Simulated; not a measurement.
## Geometry relaxation, with input and output: TaNH$_{3}$Cl$_{4}$F

- system: TaNH$_{3}$Cl$_{4}$F
- method: RKS PBE/def2-SVP

The input holds or restrains some coordinates. It belongs to a series of runs on one base structure; here: pulled along the bonds that form and break, towards end A. Figures and captions count atoms from 1; the log counts them from 0 in places.

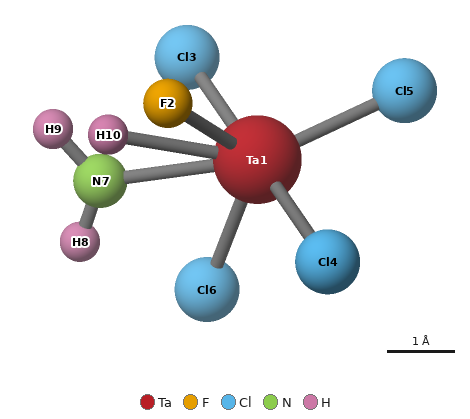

Fig. 1: The input geometry (ball-and-stick view, seen at a tilt; atoms are numbered from 1 in the order of the input). Sticks mark near contacts. Bond lengths as drawn: Cl–Ta 2.47 Å, F–Ta 2.28 Å, H–N 1.06 Å, H–Ta 2.37 Å and N–Ta 2.46 Å.

Summary:

| quantity | value |
| --- | --- |
| outcome | converged under the restraints of the input |
| total energy | −55863.9391 eV |
| mean-field energy | −55863.9391 eV |
| largest force (length of the vector) at the end, held atoms and coordinates included | 0.774 eV/Å |
| hardware | 4 threads of Arm Neoverse V2, 24 GiB of memory available, shared host |
| wall time | 33 s (CPU time 2.1 min) |
| peak memory | 0.24 GiB |

Input:
```yaml
crystal:
  periodic: [false, false, false]
  atoms:
    - { symbol: Ta, position_ang: [0.0, 0.0, 0.0] }
    - { symbol: F, position_ang: [2.28, 0.0, 0.0] }
    - { symbol: Cl, position_ang: [0.0, 0.0, 2.47] }
    - { symbol: Cl, position_ang: [0.0, 0.0, -2.47] }
    - { symbol: Cl, position_ang: [-1.235, 2.139, 0.0] }
    - { symbol: Cl, position_ang: [-1.235, -2.139, 0.0] }
    - { symbol: "N", position_ang: [0.7757, -1.9759, 1.2433] }
    - { symbol: H, position_ang: [0.2944, -2.9105, 1.1069] }
    - { symbol: H, position_ang: [1.5912, -1.8927, 1.9153] }
    - { symbol: H, position_ang: [1.9521, -1.1336, 0.7133] }
basis:
  gaussian: { orbitals: def2-SVP }
hamiltonian:
  xc: pbe
relax:
  f_tol: 0.15
  max_steps: 25
  restrain:
    - { distance: [0, 6], at: 3.36, k: 30.0 }
    - { distance: [9, 1], at: 2.12, k: 30.0 }
    - { distance: [0, 1], at: 1.93, k: 30.0 }
    - { distance: [9, 6], at: 1.06, k: 30.0 }
```

Command:
```bash
dft run input.yaml --threads 4 --pin off --max-ram 5120MiB --backend cpu --events-out ev --progress --plain --runs-dir out
```

Log:
```
The last accepted step is kept in [file] (removed where the run ends without a failure and the disk answers)
Engine: dft, aarch64-unknown-linux-gnu
Functional definition: PBE
  parameter kappa = 0.804
  parameter beta = 0.06672455060314922
  exchange = pbe_x(kappa = kappa, mu = beta*pi^2/3)
  correlation = pbe_c(beta = beta)
1578 factors; their error is unknown
mean field evaluation 1: about -55844.8849 eV, gradient 7.5e1 eV
mean field evaluation 2: about -55468.8943 eV, gradient 3.1e2 eV
mean field evaluation 4: about -55833.8653 eV, gradient 9.7e1 eV
mean field evaluation 8: about -55858.4069 eV, gradient 3.0e0 eV
mean field evaluation 16: about -55858.3330 eV, gradient 4.0e-2 eV
mean field evaluation 32: about -55858.2450 eV, gradient 1.4e0 eV
mean field -55858.33304091 eV, -2052.7558771153 hartree, gradient 5.8e-5 eV, S^2 0.000000; 3 other end points of the search recorded, 0 dependent functions left out
the calculation of the forces begins
reference -55858.33310386 eV, -2052.7558794289 hartree; 50, 50 occupied and 97, 97 virtual orbitals, 1578 factors
relax step   1: F+E_penalty+E_count = -55858.33304091 eV  Δ(F+E_penalty+E_count) = +0.000e0 eV  max|allowed force component| = 4.595e0 eV/Å  E_restraint = 25.69403976 eV  max|allowed force component, restraints' pulls added| = 2.712e1 eV/Å  Δτ_max = 0.0000 Å  (95 SCF iters, accepted)
  distance Ta 0 - N 6 = 2.4600 Å
  distance H 9 - F 1 = 1.3789 Å
  distance Ta 0 - F 1 = 2.2800 Å
  distance H 9 - N 6 = 1.5409 Å
these checks for a lower state are left out or cut short: starts, cluster_reference, orbital_swaps, neighbouring_geometries, increment
1578 factors; their error is unknown
mean field -55859.02033257 eV, -2052.7811346181 hartree, gradient 2.2e-5 eV, S^2 0.000000; 0 other end points of the search recorded, 0 dependent functions left out
[... from here on the field's lines of each further geometry are left out, up to the last ...]
relax step   2: F+E_penalty+E_count = -55859.02033257 eV  Δ(F+E_penalty+E_count) = -6.873e-1 eV  max|allowed force component| = 3.342e0 eV/Å  E_restraint = 11.16802235 eV  max|allowed force component, restraints' pulls added| = 1.937e1 eV/Å  Δτ_max = 0.1949 Å  (50 SCF iters, accepted)
relax step   3: F+E_penalty+E_count = -55860.13096397 eV  Δ(F+E_penalty+E_count) = -1.111e0 eV  max|allowed force component| = 4.445e0 eV/Å  E_restraint = 3.40484939 eV  max|allowed force component, restraints' pulls added| = 8.580e0 eV/Å  Δτ_max = 0.1948 Å  (48 SCF iters, accepted)
relax step   4: F+E_penalty+E_count = -55861.53745333 eV  Δ(F+E_penalty+E_count) = -1.406e0 eV  max|allowed force component| = 4.083e0 eV/Å  E_restraint = 0.61794259 eV  max|allowed force component, restraints' pulls added| = 5.151e0 eV/Å  Δτ_max = 0.1947 Å  (41 SCF iters, accepted)
relax step   5: F+E_penalty+E_count = -55862.77399342 eV  Δ(F+E_penalty+E_count) = -1.237e0 eV  max|allowed force component| = 2.489e0 eV/Å  E_restraint = 0.08231429 eV  max|allowed force component, restraints' pulls added| = 2.708e0 eV/Å  Δτ_max = 0.1949 Å  (45 SCF iters, accepted)
relax step   6: F+E_penalty+E_count = -55863.59129672 eV  Δ(F+E_penalty+E_count) = -8.173e-1 eV  max|allowed force component| = 9.342e-1 eV/Å  E_restraint = 0.03002006 eV  max|allowed force component, restraints' pulls added| = 1.172e0 eV/Å  Δτ_max = 0.1998 Å  (41 SCF iters, accepted)
relax step   7: F+E_penalty+E_count = -55863.72452662 eV  Δ(F+E_penalty+E_count) = -1.332e-1 eV  max|allowed force component| = 8.826e-1 eV/Å  E_restraint = 0.02072362 eV  max|allowed force component, restraints' pulls added| = 6.809e-1 eV/Å  Δτ_max = 0.2000 Å  (39 SCF iters, accepted)
relax step   8: F+E_penalty+E_count = -55863.83384051 eV  Δ(F+E_penalty+E_count) = -1.093e-1 eV  max|allowed force component| = 7.004e-1 eV/Å  E_restraint = 0.01561735 eV  max|allowed force component, restraints' pulls added| = 4.051e-1 eV/Å  Δτ_max = 0.1989 Å  (37 SCF iters, accepted)
relax step   9: F+E_penalty+E_count = -55863.87126009 eV  Δ(F+E_penalty+E_count) = -3.742e-2 eV  max|allowed force component| = 8.310e-1 eV/Å  E_restraint = 0.00858979 eV  max|allowed force component, restraints' pulls added| = 5.416e-1 eV/Å  Δτ_max = 0.1947 Å  (39 SCF iters, accepted)
relax step  10: F+E_penalty+E_count = -55863.91622398 eV  Δ(F+E_penalty+E_count) = -4.496e-2 eV  max|allowed force component| = 6.863e-1 eV/Å  E_restraint = 0.01008381 eV  max|allowed force component, restraints' pulls added| = 9.311e-2 eV/Å  Δτ_max = 0.1998 Å  (37 SCF iters, accepted)
relax step  11: F+E_penalty+E_count = -55863.91895087 eV  Δ(F+E_penalty+E_count) = -2.727e-3 eV  max|allowed force component| = 9.270e-1 eV/Å  E_restraint = 0.00620087 eV  max|allowed force component, restraints' pulls added| = 5.558e-1 eV/Å  Δτ_max = 0.1956 Å  (37 SCF iters, accepted)
the calculation of the forces begins
reference -55863.93905702 eV, -2052.9618944077 hartree; 50, 50 occupied and 97, 97 virtual orbitals, 1578 factors
relax step  12: F+E_penalty+E_count = -55863.93899046 eV  Δ(F+E_penalty+E_count) = -2.004e-2 eV  max|allowed force component| = 7.189e-1 eV/Å  E_restraint = 0.01057803 eV  max|allowed force component, restraints' pulls added| = 1.528e-2 eV/Å  Δτ_max = 0.1084 Å  (30 SCF iters, accepted)
```

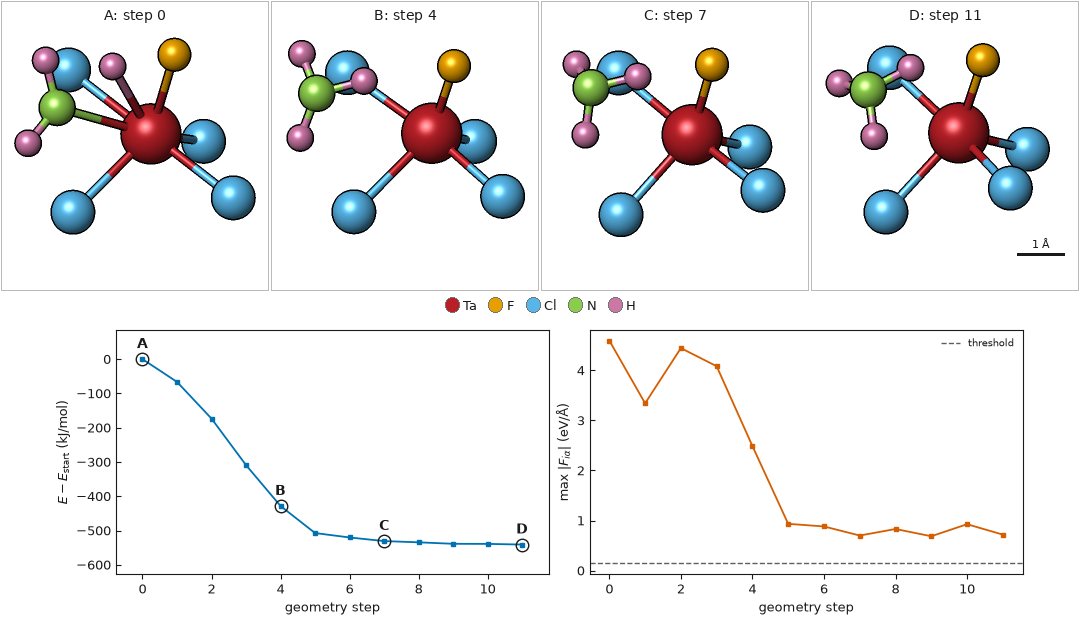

Fig. 2: Frames of the restrained relaxation (ball-and-stick view, seen at a tilt) above the curves, on which the letters mark them (the first geometry is step 0 here and step 1 in the log).

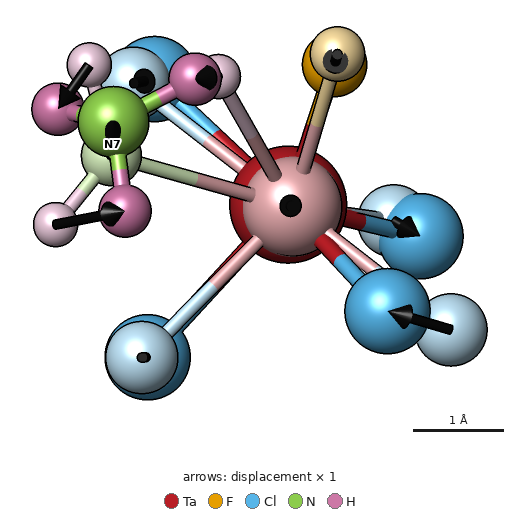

Fig. 3: Start (faint) and end (solid) with the displacements as black arrows, at true length (ball-and-stick view, seen at a tilt). The two geometries are laid on each other by the best rigid fit. H8 moves most after the best rigid fit: 1.11 Å. Largest moves by element: H 1.11 Å, Cl 1.09 Å, N 1.03 Å, F 0.79 Å, Ta 0.33 Å. Distances before and after: Ta1–N7 2.460 → 3.350 Å, Ta1–H10 2.367 → 2.974 Å, N7–H10 1.541 → 1.041 Å, Ta1–F2 2.280 → 1.916 Å. New bonds form: N7–H10 (1.54 → 1.04 Å). Bonds break: Ta1–N7 (2.46 → 3.35 Å). Among the angles that change: F2–Ta1–Cl6 120.0° → 144.0°, Cl3–Ta1–Cl4 180.0° → 162.8°, Cl5–Ta1–Cl6 120.0° → 106.8°. Over 11 geometry steps the energy falls by 540.9 kJ/mol. The largest force component goes from 4.6 to 0.72 eV/Å. (Atoms are counted from 1 in the order of the input.)

```
  distance Ta 0 - N 6 = 3.3497 Å
  distance H 9 - F 1 = 2.1266 Å
  distance Ta 0 - F 1 = 1.9158 Å
  distance H 9 - N 6 = 1.0412 Å
1578 factors; their error is unknown
mean field -55863.93899046 eV, -2052.9618919615 hartree, gradient 1.7e-5 eV, S^2 0.000000; 1 other end points of the search recorded, 0 dependent functions left out
the calculation of the forces begins
reference -55863.93905702 eV, -2052.9618944077 hartree; 50, 50 occupied and 97, 97 virtual orbitals, 1578 factors
Total energy: -55863.93905702 eV, -2052.9618944077 hartree
Atom 0 at    -0.180159     0.194692     0.155440 Å, force     0.575434    -0.184060     0.105664 eV/Å
Atom 1 at     1.717282     0.431798     0.272672 Å, force    -0.455349     0.123228    -0.066936 eV/Å
Atom 2 at    -0.194507     0.505784     2.479997 Å, force     0.003277     0.006623     0.001932 eV/Å
Atom 3 at     0.241978    -0.657189    -1.987708 Å, force    -0.000586    -0.004446     0.003887 eV/Å
Atom 4 at    -1.141973     2.165625    -0.450779 Å, force     0.005246    -0.012248     0.003490 eV/Å
Atom 5 at    -1.900788    -1.350251     0.386246 Å, force     0.000852     0.005440     0.001614 eV/Å
Atom 6 at     1.633820    -2.463514     1.084834 Å, force     0.098646     0.718918    -0.268925 eV/Å
Atom 7 at     1.040487    -2.868705     0.354508 Å, force     0.012072     0.007139    -0.004056 eV/Å
Atom 8 at     1.093484    -2.268642     1.933570 Å, force    -0.001835    -0.003354    -0.013685 eV/Å
Atom 9 at     2.113777    -1.602300     0.750022 Å, force    -0.237758    -0.657241     0.237015 eV/Å
Dipole moment:    -0.164828     0.060579    -0.023428 e Å
```

Trajectory as extended XYZ (Å, eV, eV/Å), 12 frames, from step=1 to step=12:
```
10
Properties=species:S:1:pos:R:3:forces:R:3 step=1 energy=-55858.33304
Ta    0.0000    0.0000    0.0000    0.5013  -2.7873   1.2691
F     2.2800    0.0000    0.0000   -2.6298  -0.8101   0.7950
Cl    0.0000    0.0000    2.4700   -0.7353   2.6523  -0.1936
Cl    0.0000    0.0000   -2.4700    0.2060   0.0303   1.8363
Cl   -1.2350    2.1390    0.0000    1.0306  -1.9048   0.1537
Cl   -1.2350   -2.1390    0.0000   -2.1717   2.0149  -1.9400
N     0.7757   -1.9759    1.2433    4.5945   1.7269  -1.1282
H     0.2944   -2.9105    1.1069    1.7211   0.6375  -0.2583
H     1.5912   -1.8927    1.9153   -1.4524  -0.6041   0.7568
H     1.9521   -1.1336    0.7133   -1.0644  -0.9556  -1.2910
10
Properties=species:S:1:pos:R:3:forces:R:3 step=2 energy=-55859.02033
Ta    0.0187    0.1289   -0.0831    1.4758  -3.2969   2.4053
F     2.1927    0.0900   -0.0534   -3.1609   0.0816   0.1293
Cl   -0.0073    0.0308    2.4596   -0.6371   2.0636  -0.9329
Cl    0.0026    0.0014   -2.4552    0.1086   0.1179   0.9969
Cl   -1.2267    2.1241    0.0013    0.6462  -0.9732  -0.0522
Cl   -1.2507   -2.1067   -0.0206   -1.0522   2.2292  -1.3983
N     0.9100   -2.0678    1.2779    3.3422   3.2612  -2.8801
H     0.3187   -2.9189    1.1089    1.7288   0.3824  -0.3640
H     1.6109   -1.9082    1.9580   -0.0035  -1.0016   3.3148
H     1.8544   -1.2861    0.7854   -2.4480  -2.8641  -1.2187
10
Properties=species:S:1:pos:R:3:forces:R:3 step=3 energy=-55860.13096
Ta    0.0403    0.2315   -0.1324    1.6878  -3.9851   2.8636
F     2.0956    0.1942   -0.1119   -2.9133   0.4631  -0.0721
Cl   -0.0162    0.0556    2.4396   -0.4965   1.6784  -1.3304
Cl    0.0033    0.0040   -2.4481    0.0297   0.1377   0.3677
Cl   -1.2213    2.1208   -0.0023    0.1250   0.0659  -0.1328
Cl   -1.2558   -2.0723   -0.0362   -0.4415   2.2950  -1.1110
N     1.0290   -2.1436    1.3017    2.1509   2.1339  -3.1313
H     0.3428   -2.9149    1.1023    1.6717   0.8136  -0.0863
H     1.6220   -1.9263    2.0339    0.2518  -0.9815   4.4453
H     1.7837   -1.4615    0.8321   -2.0656  -2.6210  -1.8126
10
Properties=species:S:1:pos:R:3:forces:R:3 step=4 energy=-55861.53745
Ta    0.0319    0.2816   -0.1460    0.6382  -4.0828   2.6084
F     1.9791    0.2740   -0.1386   -1.5772   0.4931  -0.0526
Cl   -0.0304    0.1065    2.3886   -0.2812   1.1102  -1.4280
Cl    0.0018    0.0084   -2.4422    0.0078   0.1770   0.0404
Cl   -1.2235    2.1396   -0.0099   -0.1899   0.6221  -0.1850
Cl   -1.2609   -1.9939   -0.0685   -0.0064   2.2546  -0.7636
N     1.1670   -2.2804    1.3134    3.3328   1.8283   0.3995
H     0.3790   -2.8953    1.1070    0.4906   0.4399   0.0720
H     1.6230   -1.9559    2.1785   -1.4995  -1.3612   0.9743
H     1.7562   -1.5972    0.7965   -0.9151  -1.4813  -1.6655
10
Properties=species:S:1:pos:R:3:forces:R:3 step=5 energy=-55862.77399
Ta   -0.0113    0.2374   -0.1121    0.2353  -2.4886   1.4818
F     1.9069    0.2967   -0.1331   -1.0550   0.3288   0.0152
Cl   -0.0449    0.1572    2.3282   -0.1565   0.5893  -0.8796
Cl    0.0005    0.0168   -2.4302    0.0349   0.2180   0.0507
Cl   -1.2259    2.1558   -0.0219   -0.0397   0.2469  -0.2510
Cl   -1.2649   -1.8870   -0.1037    0.0348   1.6187  -0.3360
N     1.3191   -2.4003    1.3351    1.9551   0.9614  -0.1781
H     0.4074   -2.8596    1.1304    0.9344   0.9934   0.3728
H     1.5797   -1.9805    2.2435   -1.1343  -0.9415   0.1910
H     1.7567   -1.6492    0.7427   -0.8089  -1.5262  -0.4667
10
Properties=species:S:1:pos:R:3:forces:R:3 step=6 energy=-55863.59130
Ta   -0.0903    0.1639   -0.0283    0.6039  -0.8977   0.6461
F     1.8195    0.2704   -0.0129   -0.8297   0.1931  -0.0040
Cl   -0.1417    0.2213    2.3480   -0.0788   0.2551  -0.2768
Cl    0.0311   -0.0166   -2.3505    0.0581   0.0004  -0.0834
Cl   -1.1573    2.1762   -0.1412   -0.1076   0.0926  -0.0588
Cl   -1.4200   -1.7925   -0.0206   -0.0823   0.6894  -0.1146
N     1.4707   -2.4513    1.3055    0.8787   0.6723  -0.3823
H     0.5363   -2.7748    1.0259    0.2833   0.2440   0.1377
H     1.4844   -1.9529    2.2026   -0.4656  -0.3151   0.0944
H     1.8908   -1.7564    0.6504   -0.2599  -0.9342   0.0416
10
Properties=species:S:1:pos:R:3:forces:R:3 step=7 energy=-55863.72453
Ta   -0.1184    0.1686    0.0165    0.7250  -0.8826   0.4454
F     1.7921    0.1775    0.0808   -0.7655   0.4643  -0.1066
Cl   -0.1939    0.2869    2.3778   -0.0324   0.1789  -0.1251
Cl    0.0681   -0.0531   -2.3016    0.0610   0.0080  -0.0762
Cl   -1.1859    2.1789   -0.1714   -0.0622   0.0895  -0.0381
Cl   -1.4929   -1.7286    0.0367   -0.1326   0.4769  -0.0712
N     1.5127   -2.4445    1.2957    0.5580   0.5935  -0.3518
H     0.6114   -2.7765    0.9301    0.2379   0.1095   0.1241
H     1.3949   -1.8414    2.1248   -0.2001  -0.3230  -0.2362
H     2.0353   -1.8804    0.5893   -0.3890  -0.7151   0.4358
10
Properties=species:S:1:pos:R:3:forces:R:3 step=8 energy=-55863.83384
Ta   -0.1297    0.1575    0.0505    0.6257  -0.3530   0.2646
F     1.7786    0.2330    0.1379   -0.6176   0.3095  -0.0764
Cl   -0.1914    0.3552    2.3979    0.0056   0.0723  -0.0248
Cl    0.1321   -0.1563   -2.2544    0.0569  -0.0445  -0.0394
Cl   -1.2076    2.1477   -0.2295   -0.0325   0.0900  -0.0370
Cl   -1.6362   -1.6075    0.1030   -0.0678   0.1299  -0.0033
N     1.5599   -2.4639    1.2509    0.3491   0.6985  -0.3725
H     0.6998   -2.8263    0.8228    0.1129   0.0235   0.0663
H     1.3477   -1.9231    2.1033   -0.0912  -0.2258  -0.2231
H     2.0702   -1.8289    0.5964   -0.3411  -0.7004   0.4456
10
Properties=species:S:1:pos:R:3:forces:R:3 step=9 energy=-55863.87126
Ta   -0.1471    0.1688    0.0931    0.6226  -0.1025  -0.0074
F     1.7592    0.3002    0.1976   -0.5627   0.2079  -0.0415
Cl   -0.1808    0.4273    2.4307   -0.0130   0.0047  -0.0135
Cl    0.2020   -0.2713   -2.1916   -0.0133  -0.0385   0.1145
Cl   -1.2134    2.1521   -0.2894    0.0316  -0.0295  -0.0024
Cl   -1.7221   -1.5251    0.1836   -0.0364   0.0343   0.0238
N     1.6015   -2.4738    1.2062   -0.2805   0.8310  -0.1907
H     0.8154   -2.9514    0.7285    0.3702   0.2415   0.1705
H     1.2468   -1.9638    2.0440    0.1889  -0.4008  -0.5265
H     2.0620   -1.7757    0.5761   -0.3075  -0.7481   0.4733
10
Properties=species:S:1:pos:R:3:forces:R:3 step=10 energy=-55863.91622
Ta   -0.1598    0.1814    0.1210    0.5748  -0.1811   0.1115
F     1.7419    0.3645    0.2473   -0.5167   0.1664  -0.0698
Cl   -0.2046    0.4517    2.4554    0.0081   0.0028  -0.0159
Cl    0.2257   -0.4505   -2.1066    0.0090  -0.0203   0.0553
Cl   -1.1727    2.1637   -0.3566    0.0058   0.0149  -0.0183
Cl   -1.8100   -1.4436    0.2718    0.0031   0.0236   0.0088
N     1.6181   -2.4651    1.1507    0.0343   0.6863  -0.3753
H     0.9094   -2.9408    0.5799    0.0723   0.0481   0.0289
H     1.1906   -2.0726    1.9996    0.0355  -0.0832  -0.0899
H     2.0847   -1.7012    0.6162   -0.2262  -0.6574   0.3648
10
Properties=species:S:1:pos:R:3:forces:R:3 step=11 energy=-55863.91895
Ta   -0.1882    0.1948    0.1527    0.7131  -0.2747   0.0188
F     1.7101    0.4200    0.2906   -0.5110   0.1591  -0.0951
Cl   -0.2055    0.4752    2.4833   -0.0373   0.0222  -0.0387
Cl    0.2675   -0.6164   -2.0119   -0.0595   0.0478   0.1565
Cl   -1.1425    2.1769   -0.4398    0.0037  -0.0624   0.0315
Cl   -1.8818   -1.3865    0.3541    0.0219   0.0709  -0.0164
N     1.6275   -2.4637    1.0892   -0.0321   0.9270  -0.2916
H     0.9601   -2.8853    0.4254    0.1833   0.1341   0.1846
H     1.1564   -2.1908    1.9700    0.1741  -0.1037  -0.4024
H     2.1197   -1.6369    0.6653   -0.4561  -0.9203   0.4528
10
Properties=species:S:1:pos:R:3:forces:R:3 step=12 energy=-55863.93899
Ta   -0.1802    0.1947    0.1554    0.5754  -0.1841   0.1057
F     1.7173    0.4318    0.2727   -0.4553   0.1232  -0.0669
Cl   -0.1945    0.5058    2.4800    0.0033   0.0066   0.0019
Cl    0.2420   -0.6572   -1.9877   -0.0006  -0.0044   0.0039
Cl   -1.1420    2.1656   -0.4508    0.0052  -0.0122   0.0035
Cl   -1.9008   -1.3503    0.3862    0.0009   0.0054   0.0016
N     1.6338   -2.4635    1.0848    0.0986   0.7189  -0.2689
H     1.0405   -2.8687    0.3545    0.0121   0.0071  -0.0041
H     1.0935   -2.2686    1.9336   -0.0018  -0.0034  -0.0137
H     2.1138   -1.6023    0.7500   -0.2378  -0.6572   0.2370
```
